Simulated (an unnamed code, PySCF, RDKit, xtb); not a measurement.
# Which structure has the formula CH4BInSi?, part 2 of 2

Task: start from the formula CH4BInSi, draw up candidate structures, narrow them down in stages, and characterise the one that lies lowest at 298.15 K.

xtb, the unnamed code and PySCF; isolated molecules. Earlier steps stand in the parts before.

### 10 c910a at MP2/def2-TZVPP

input.yaml

```yaml
crystal:
  periodic: [false, false, false]
  atoms:
    - symbol: C
      position_ang: [0.247924, -0.071889, 0.870563]
    - symbol: B
      position_ang: [-1.079414, 0.305360, 0.153625]
    - symbol: In
      position_ang: [-3.415891, 0.963769, 0.681870]
    - symbol: Si
      position_ang: [-0.982051, 0.271575, 2.299459]
    - symbol: H
      position_ang: [0.602801, -1.112603, 0.873075]
    - symbol: H
      position_ang: [1.095186, 0.628902, 0.878133]
    - symbol: H
      position_ang: [-1.233375, 1.430854, -0.336182]
    - symbol: H
      position_ang: [-1.798807, -0.570333, -0.342338]
basis:
  gaussian:
    orbitals: def2-TZVPP
correlation:
  method: mp2
  frozen_orbitals: {Si: 5, C: 1, H: 0, In: 4, B: 1}
```

Launch:

```
$ dft run input.yaml --threads 1 --pin off --max-ram 2610MiB --events-out events.jsonl --progress --plain --runs-dir runs
```

The program printed, shortened:

```text
Warning: RAYON_NUM_THREADS=1 ignored (pool sized by the plan → 1); use --threads N
Functional definition: HF
  name "HF"
[...]
1417 factors; integrals over basis functions are off by at most 1.1e-3 eV
[...]
mean field -14775.69838623 eV, -542.9969003657 hartree, gradient 2.0e-6 eV, S^2 0.000000; 3 other end points of the search recorded, 0 dependent functions left out; unrestricted orbitals would lower it
11 core orbitals not correlated: weight in the atoms' cores, before any rotation towards them, 1.000 or more for the frozen orbitals, at most 0.000 for the correlated occupied ones
reference -14775.69838623 eV, -542.9969003657 hartree; 14, 14 occupied and 185, 185 virtual orbitals, 1417 factors
second order -18.28184461 eV of doubles, -0.00000000 eV of singles
Total energy: -14793.98023083 eV, -543.6687457632 hartree
```

Wall time 40 s (1 thread of AMD EPYC (Zen 3), shared host).

### 11 c122a at CCSD(T)/def2-SVP

input.yaml

```yaml
crystal:
  periodic: [false, false, false]
  atoms:
    - {symbol: C, position_ang: [-0.930453, -0.206072, 1.051340]}
    - {symbol: B, position_ang: [-0.965011, -1.265830, 1.899933]}
    - {symbol: In, position_ang: [-3.011742, 0.768332, 1.443562]}
    - {symbol: Si, position_ang: [-0.258954, 0.921043, -0.204198]}
    - {symbol: H, position_ang: [0.973548, 1.648808, 0.229579]}
    - {symbol: H, position_ang: [-0.000515, 0.272532, -1.526886]}
    - {symbol: H, position_ang: [-1.094111, -2.161362, 2.672514]}
    - {symbol: H, position_ang: [-1.309841, 1.990128, -0.459006]}
basis:
  gaussian: {orbitals: def2-SVP}
correlation: {method: ccsd_t, frozen_orbitals: {Si: 5, C: 1, H: 0, In: 4, B: 1}}
```

Launch:

```
$ dft run input.yaml --threads 1 --pin off --max-ram 2610MiB --events-out events.jsonl --progress --plain --runs-dir runs
```

The program printed, shortened:

```text
Warning: RAYON_NUM_THREADS=1 ignored (pool sized by the plan → 1); use --threads N
[... 2 set-up lines as earlier in the session ...]
[...]
999 factors; integrals over basis functions are off by at most 1.1e-3 eV
[...]
mean field -14771.68685030 eV, -542.8494791395 hartree, gradient 1.8e-6 eV, S^2 0.000000; 1 other end points of the search recorded, 0 dependent functions left out
11 core orbitals not correlated: weight in the atoms' cores, before any rotation towards them, 1.000 or more for the frozen orbitals, at most 0.000 for the correlated occupied ones
reference -14771.68685030 eV, -542.8494791395 hartree; 14, 14 occupied and 67, 67 virtual orbitals, 999 factors
second order -10.41760897 eV of doubles, -0.00000000 eV of singles
cycle   1  -11.06584553 eV  change   -6.5e-1 eV  update   1.1e-1
[...]
cycle  10  -11.61948809 eV  change    2.1e-5 eV  update   1.6e-5
perturbative correction -0.51618651 eV, -0.0189695043 hartree
Total energy: -14783.82252490 eV, -543.2954569552 hartree
```

It took 25 s on 1 thread of AMD EPYC (Zen 3), shared host.

For c910a the log finds that unrestricted Hartree-Fock orbitals lie lower, a sign to watch the closed-shell reference there.

### 12 Putting it together

Energies in kcal/mol from c122a; G adds the thermal terms to the CCSD(T)/def2-SVP + MP2/def2-TZVPP - MP2/def2-SVP energy.

| label | SMILES | spin | PBE0-D3(BJ)/def2-SVP | HF/def2-SVP | MP2/def2-SVP | CCSD(T)/def2-SVP + MP2/def2-TZVPP - MP2/def2-SVP | G | share at equilibrium | T1 |
| --- | --- | --- | --- | --- | --- | --- | --- | --- | --- |
| c122a | [BH][C]([SiH3])[In] ‡ | singlet | 0.0 | 0.0 | 0.0 | 0.0 | 0.0 | 100.0 % | 0.014 |
| c021a | [BH2][CH][SiH][In] ‡ | singlet | 1.8 | 7.5 | 9.2 | 9.0 | 10.3 | < 0.1 % | 0.013 |
| c208a | [BH]1[CH]2[In][SiH2]12 ‡ | singlet | 2.6 | 16.9 | 8.7 | 9.2 | 10.9 | < 0.1 % | 0.014 |
| c910a | [CH2]1[BH2]2[In][Si]12 ‡ | singlet | -0.7 | 17.2 | 9.0 | 8.1 | 12.0 | < 0.1 % | 0.014 |

‡ marks the bonded skeleton alone, with all bonds drawn single: no Lewis structure was assigned that passes a check against the bond lengths.

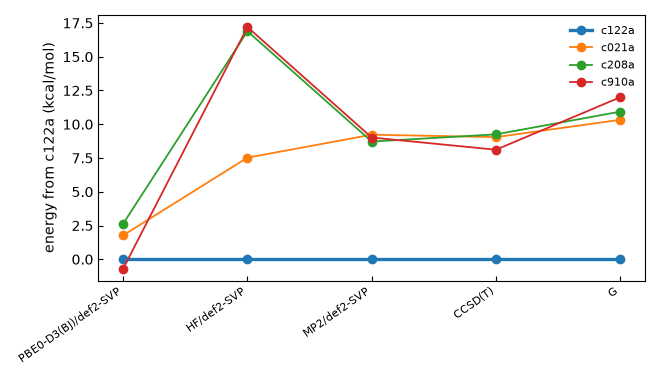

The finalists at each level, measured from c122a.

Lowest found: c122a, `[BH][C]([SiH3])[In]` ‡, a singlet of point group Cs. Bond lengths: C1–B2 1.358 Å, C1–In3 2.331 Å, C1–Si4 1.816 Å, Si4–H5 1.496 Å, Si4–H6 1.496 Å, B2–H7 1.190 Å, Si4–H8 1.521 Å. Angles: B2–C1–In3 101.4°, B2–C1–Si4 157.8°, In3–C1–Si4 100.8°, C1–B2–H7 174.8°, C1–Si4–H5 114.0°, C1–Si4–H6 114.0°, C1–Si4–H8 107.3°, H5–Si4–H6 109.0°, H5–Si4–H8 106.0°, H6–Si4–H8 106.0°.

```xyz
8

C    -0.9305   -0.2061    1.0513
B    -0.9650   -1.2658    1.8999
In   -3.0117    0.7683    1.4436
Si   -0.2590    0.9210   -0.2042
H     0.9735    1.6488    0.2296
H    -0.0005    0.2725   -1.5269
H    -1.0941   -2.1614    2.6725
H    -1.3098    1.9901   -0.4590
```

‡ marks the bonded skeleton alone, with all bonds drawn single: no Lewis structure was assigned that passes a check against the bond lengths.

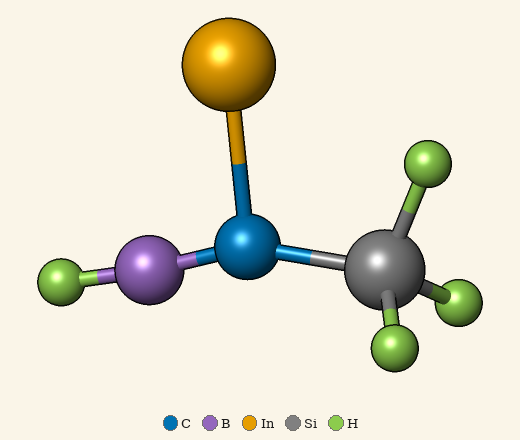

The lowest structure found, seen from a chosen angle (carbon blue, boron purple, indium amber, silicon grey, hydrogen green).

### 13 Density, orbitals and dipole (PBE0/def2-TZVPD)

Changes to input.yaml since step 11:

```diff
@@ -12,3 +12,8 @@
 basis:
-  gaussian: {orbitals: def2-SVP}
-correlation: {method: ccsd_t, frozen_orbitals: {Si: 5, C: 1, H: 0, In: 4, B: 1}}
+  gaussian:
+    orbitals: def2-TZVPD
+hamiltonian:
+  xc: pbe0
+output:
+  forces: true
+  orbitals: {seedname: orbitals}
```

Launch:

```
$ dft run input.yaml --threads 1 --pin off --max-ram 2610MiB --events-out events.jsonl --progress --plain --runs-dir runs
```

The program printed, shortened:

```text
Warning: RAYON_NUM_THREADS=1 ignored (pool sized by the plan → 1); use --threads N
[... 2 set-up lines as earlier in the session ...]
[...]
1352 factors; their error is unknown
[...]
mean field -14824.21101589 eV, -544.7797066227 hartree, gradient 2.8e-5 eV, S^2 0.000000; 0 other end points of the search recorded, 0 dependent functions left out
[...]
reference -14824.21105695 eV, -544.7797081319 hartree; 25, 25 occupied and 184, 184 virtual orbitals, 1352 factors
[...]
Atom 3 at    -0.258954     0.921043    -0.204198 Å, force    -0.120591    -0.068609     0.120737 eV/Å
Atom 4 at     0.973548     1.648808     0.229579 Å, force    -0.114775    -0.077488    -0.037912 eV/Å
Atom 5 at    -0.000515     0.272532    -1.526886 Å, force    -0.021243     0.054946     0.130983 eV/Å
Atom 6 at    -1.094111    -2.161362     2.672514 Å, force     0.032029     0.244076    -0.208765 eV/Å
Atom 7 at    -1.309841     1.990128    -0.459006 Å, force     0.085819    -0.088356     0.021686 eV/Å
Dipole moment:    -0.372688     0.023589     0.188349 e Å
```

It took 31 s on 1 thread of AMD EPYC (Zen 3), shared host; peak memory 0.54 GiB.

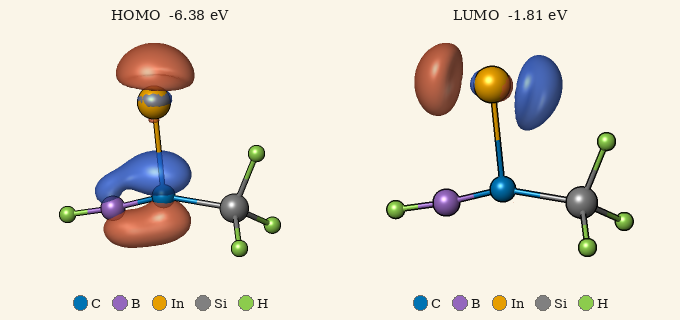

Frontier orbitals of this run, surfaces at ±0.2 Å^-3/2.

### 14 Frequencies after a tight-binding relaxation (GFN2-xTB)

start.xyz

```xyz
8
c122a
C     -0.930453    -0.206072     1.051340
B     -0.965011    -1.265830     1.899933
In    -3.011742     0.768332     1.443562
Si    -0.258954     0.921043    -0.204198
H      0.973548     1.648808     0.229579
H     -0.000515     0.272532    -1.526886
H     -1.094111    -2.161362     2.672514
H     -1.309841     1.990128    -0.459006
```

Launch:

```
$ xtb start.xyz --gfn 2 --ohess tight
```

The program printed, shortened:

```text
[...]
         ::                     SUMMARY                     ::
         :::::::::::::::::::::::::::::::::::::::::::::::::::::
         :: total energy              -8.306323942573 Eh    ::
         :: gradient norm              0.000088772329 Eh/a0 ::
         :: HOMO-LUMO gap              3.348727729283 eV    ::
         ::.................................................::
         :: SCC energy                -8.413622208458 Eh    ::
         :: -> isotropic ES            0.042465262438 Eh    ::
         :: -> anisotropic ES          0.011035074339 Eh    ::
         :: -> anisotropic XC          0.001838850195 Eh    ::
         :: -> dispersion             -0.006928316529 Eh    ::
         :: repulsion energy           0.107298265885 Eh    ::
         :: add. restraining           0.000000000000 Eh    ::
         :: total charge              -0.000000000000 e     ::
         :::::::::::::::::::::::::::::::::::::::::::::::::::::
[...]
          | TOTAL ENERGY               -8.306323942563 Eh   |
          | TOTAL ENTHALPY             -8.260808736313 Eh   |
          | TOTAL FREE ENERGY          -8.301499037543 Eh   |
          | GRADIENT NORM               0.000088657972 Eh/α |
[...]
```

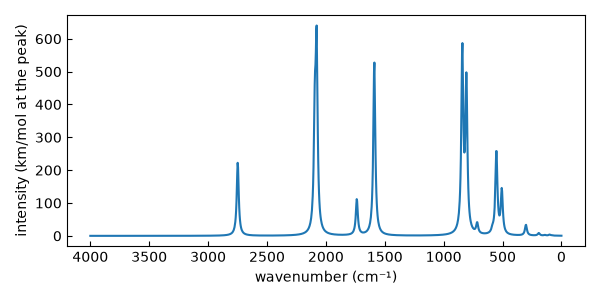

Harmonic infrared spectrum, unscaled, lines broadened by 10 cm⁻¹.

### 15 Electronic excitations (TD-CAM-B3LYP/def2-SVPD)

An in-house driver calls PySCF's response routines at TD-CAM-B3LYP/def2-SVPD; it has no typed input.

The program printed:

```text
coarse grid: 34752 points
cycle   1  E = -543.4701055132  dE = -1.988e+01  |g| = 2.039e+00  |ddm| = 1.448e+01
cycle   2  E = -517.6156328032  dE =  2.585e+01  |g| = 9.486e+00  |ddm| = 5.856e+01
cycle   3  E = -544.7000835464  dE = -2.708e+01  |g| = 3.953e-01  |ddm| = 5.836e+01
cycle   4  E = -544.7352777720  dE = -3.519e-02  |g| = 2.250e-01  |ddm| = 1.013e+00
cycle   5  E = -544.7496280296  dE = -1.435e-02  |g| = 8.123e-02  |ddm| = 4.702e-01
cycle   6  E = -544.7515991048  dE = -1.971e-03  |g| = 3.028e-02  |ddm| = 1.506e-01
cycle   7  E = -544.7519159430  dE = -3.168e-04  |g| = 7.706e-03  |ddm| = 6.354e-02
cycle   8  E = -544.7519483347  dE = -3.239e-05  |g| = 2.243e-03  |ddm| = 2.054e-02
cycle   9  E = -544.7519545848  dE = -6.250e-06  |g| = 7.702e-04  |ddm| = 7.669e-03
final grid: 69880 points
cycle  10  E = -544.7519259100  dE = -9.112e-07  |g| = 4.735e-04  |ddm| = 3.564e-03
cycle  11  E = -544.7519260905  dE = -1.805e-07  |g| = 5.328e-04  |ddm| = 1.407e-03
cycle  12  E = -544.7519261880  dE = -9.748e-08  |g| = 1.379e-04  |ddm| = 7.353e-04
cycle  13  E = -544.7519262207  dE = -3.272e-08  |g| = 8.291e-05  |ddm| = 5.077e-04
cycle  14  E = -544.7519262275  dE = -6.826e-09  |g| = 1.392e-05  |ddm| = 2.943e-04
cycle  15  E = -544.7519262276  dE = -9.993e-11  |g| = 3.926e-06  |ddm| = 3.748e-05
converged SCF energy = -544.7519262276

Static polarisability (au): isotropic 101.999, principal 77.336 109.252 119.409

Singlet excitations
state   eV       nm        f      main configurations
  1   3.5423    350.0   0.01591   H->L 0.96
  2   3.6601    338.7   0.00006   H-1->L 0.86
  3   3.7049    334.6   0.04699   H->L+1 0.94
  4   4.3060    287.9   0.00720   H-1->L+1 0.88
  5   5.1875    239.0   0.00000   H->L+4 0.44, H-1->L+2 0.31, H-1->L+5 0.08
  6   5.2587    235.8   0.00853   H->L+4 0.48, H-1->L+2 0.31
  7   5.3886    230.1   0.10712   H-1->L+4 0.38, H->L+2 0.24, H->L+5 0.21
  8   5.8804    210.8   0.63870   H->L+2 0.64, H->L+5 0.15, H-1->L+4 0.11

Triplet excitations (Tamm-Dancoff, eV): 2.7684 2.9393 3.4744
```

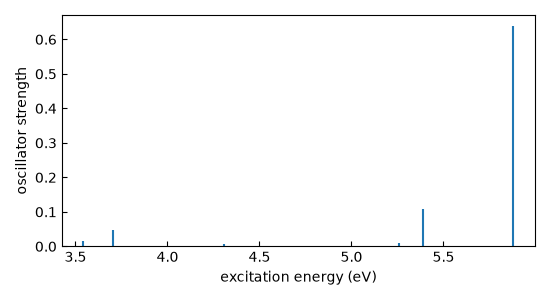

Vertical excitations as sticks.

The roots found:

| excited state | energy (eV) | strength |
| --- | --- | --- |
| 1 | 3.542 | 0.0159 |
| 2 | 3.660 | 0.0001 |
| 3 | 3.705 | 0.0470 |
| 4 | 4.306 | 0.0072 |
| 5 | 5.188 | 0.0000 |
| 6 | 5.259 | 0.0085 |
| 7 | 5.389 | 0.1071 |
| 8 | 5.880 | 0.6387 |

### 16 The cation at the same geometry (PBE0/def2-TZVPD)

input.yaml

```yaml
crystal:
  periodic: [false, false, false]
  atoms:
    - symbol: C
      position_ang: [-0.930453, -0.206072, 1.051340]
    - symbol: B
      position_ang: [-0.965011, -1.265830, 1.899933]
    - symbol: In
      position_ang: [-3.011742, 0.768332, 1.443562]
    - symbol: Si
      position_ang: [-0.258954, 0.921043, -0.204198]
    - symbol: H
      position_ang: [0.973548, 1.648808, 0.229579]
    - symbol: H
      position_ang: [-0.000515, 0.272532, -1.526886]
    - symbol: H
      position_ang: [-1.094111, -2.161362, 2.672514]
    - symbol: H
      position_ang: [-1.309841, 1.990128, -0.459006]
basis:
  gaussian: {orbitals: def2-TZVPD}
total_charge: 1
magnetization: {spin_polarized: true, initial_magnetization: 1}
hamiltonian: {xc: {name: PBE0}}
```

Launch:

```
$ dft run input.yaml --threads 1 --pin off --max-ram 2610MiB --events-out events.jsonl --progress --plain --runs-dir runs
```

The program printed, shortened:

```text
Warning: RAYON_NUM_THREADS=1 ignored (pool sized by the plan → 1); use --threads N
[... 2 set-up lines as earlier in the session ...]
[...]
1352 factors; their error is unknown
[...]
mean field -14816.07229192 eV, -544.4806140337 hartree, gradient 4.1e-6 eV, S^2 0.760397; 2 other end points of the search recorded, 0 dependent functions left out
reference -14816.07232972 eV, -544.4806154227 hartree; 25, 24 occupied and 184, 185 virtual orbitals, 1352 factors
Total energy: -14816.07232972 eV, -544.4806154227 hartree
```

It took 1.8 min on 1 thread of AMD EPYC (Zen 3), shared host; peak memory 0.92 GiB.

Difference from the parent: 8.14 eV.

### 17 The anion at the same geometry (PBE0/def2-TZVPD)

Changes to input.yaml since step 16:

```diff
@@ -20,5 +20,11 @@
 basis:
-  gaussian: {orbitals: def2-TZVPD}
-total_charge: 1
-magnetization: {spin_polarized: true, initial_magnetization: 1}
-hamiltonian: {xc: {name: PBE0}}
+  gaussian:
+    orbitals: def2-TZVPD
+total_charge: -1
+magnetization:
+  spin_polarized: true
+  initial_magnetization: 1
+hamiltonian:
+  xc: pbe0
+scf:
+  lower_state_search: "off"
```

Launch:

```
$ dft run input.yaml --threads 1 --pin off --max-ram 2610MiB --events-out events.jsonl --progress --plain --runs-dir runs
```

The program printed, shortened:

```text
Warning: RAYON_NUM_THREADS=1 ignored (pool sized by the plan → 1); use --threads N
[... 2 set-up lines as earlier in the session ...]
[...]
1352 factors; their error is unknown
[...]
mean field -14824.58660685 eV, -544.7935093359 hartree, gradient 6.5e-6 eV, S^2 0.753212; 0 other end points of the search recorded, 0 dependent functions left out
reference -14824.58665704 eV, -544.7935111805 hartree; 26, 25 occupied and 183, 184 virtual orbitals, 1352 factors
Total energy: -14824.58665704 eV, -544.7935111805 hartree
Checks for a lower state left out: stability, starts, cluster_reference, orbital_swaps, neighbouring_geometries, increment
```

Wall time 42 s (1 thread of AMD EPYC (Zen 3), shared host); peak memory 0.58 GiB.

Parent less the species with the added electron: 0.38 eV.

### 18 The triplet at the same geometry (PBE0/def2-TZVPD)

input.yaml

```yaml
crystal:
  periodic: [false, false, false]
  atoms:
    - {symbol: C, position_ang: [-0.930453, -0.206072, 1.051340]}
    - {symbol: B, position_ang: [-0.965011, -1.265830, 1.899933]}
    - {symbol: In, position_ang: [-3.011742, 0.768332, 1.443562]}
    - {symbol: Si, position_ang: [-0.258954, 0.921043, -0.204198]}
    - {symbol: H, position_ang: [0.973548, 1.648808, 0.229579]}
    - {symbol: H, position_ang: [-0.000515, 0.272532, -1.526886]}
    - {symbol: H, position_ang: [-1.094111, -2.161362, 2.672514]}
    - {symbol: H, position_ang: [-1.309841, 1.990128, -0.459006]}
basis:
  gaussian:
    orbitals: def2-TZVPD
magnetization:
  spin_polarized: true
  initial_magnetization: 2
hamiltonian:
  xc: {name: PBE0}
```

Launch:

```
$ dft run input.yaml --threads 1 --pin off --max-ram 2610MiB --events-out events.jsonl --progress --plain --runs-dir runs
```

The program printed, shortened:

```text
Warning: RAYON_NUM_THREADS=1 ignored (pool sized by the plan → 1); use --threads N
[... 2 set-up lines as earlier in the session ...]
[...]
1352 factors; their error is unknown
[...]
mean field -14821.50415260 eV, -544.6802312316 hartree, gradient 8.5e-6 eV, S^2 2.008847; 7 other end points of the search recorded, 0 dependent functions left out
reference -14821.50420136 eV, -544.6802330236 hartree; 26, 24 occupied and 183, 185 virtual orbitals, 1352 factors
Total energy: -14821.50420136 eV, -544.6802330236 hartree
```

It took 2.6 min on 1 thread of AMD EPYC (Zen 3), shared host; peak memory 0.93 GiB.

It lies 2.71 eV above the singlet.

### 19 Results

The summary covers parts 1 to 2.

| quantity | value |
| --- | --- |
| lowest structure found | [BH][C]([SiH3])[In] ‡, singlet, Cs |
| next finalist | [BH2][CH][SiH][In] ‡, singlet, 10.3 kcal/mol higher in G |
| share at equilibrium, among the finalists | 100.0 % |
| funnel | 52 starts, 34 minima at GFN2-xTB, 20 screening runs, 6 relaxed, 4 ranked |
| harmonic wavenumbers, lowest and highest (PBE0-D3(BJ)/def2-SVP) | 97 and 2810 cm⁻¹ |
| rotational constants, same geometry | 0.1851, 0.05828, 0.04503 cm⁻¹ |
| dipole moment (PBE0/def2-TZVPD) | 2.01 D |
| HOMO energy (PBE0/def2-TZVPD) | -6.38 eV |
| LUMO energy (PBE0/def2-TZVPD) | -1.81 eV |
| HOMO–LUMO gap (PBE0/def2-TZVPD) | 4.56 eV |
| lowest excitation (TD-CAM-B3LYP/def2-SVPD) | 3.54 eV (f = 0.016) |
| strongest of the states computed, same level | 5.88 eV (f = 0.639) |
| lowest triplet excitation, same level, Tamm-Dancoff | 2.77 eV |
| vertical ionisation energy | 8.14 eV |
| vertical electron affinity | 0.38 eV |
| vertical triplet less singlet | +2.71 eV |

In words: The lowest structure found is `[BH][C]([SiH3])[In]` ‡. The margin of 10.3 kcal/mol over the next finalist is beyond the usual error of the last level; it says nothing of structures that weren't ranked. HF/def2-SVP and MP2/def2-SVP already put its bonding pattern lowest among the structures in one piece; PBE0-D3(BJ)/def2-SVP favours the singlet [CH2]1[BH2]2[In][Si]12 ‡. Spin-orbit coupling, which matters for elements this heavy, is left out. One minimum inside the window was never screened. Lowest found is not proven lowest: the search is finite, and each finalist counts with one conformer. Patterns outside the rules of the enumeration were met only by chance. The lowest isomer need not be the one that is made and kept in a bottle, which depends on barriers.

‡ marks the bonded skeleton alone, with all bonds drawn single: no Lewis structure was assigned that passes a check against the bond lengths.
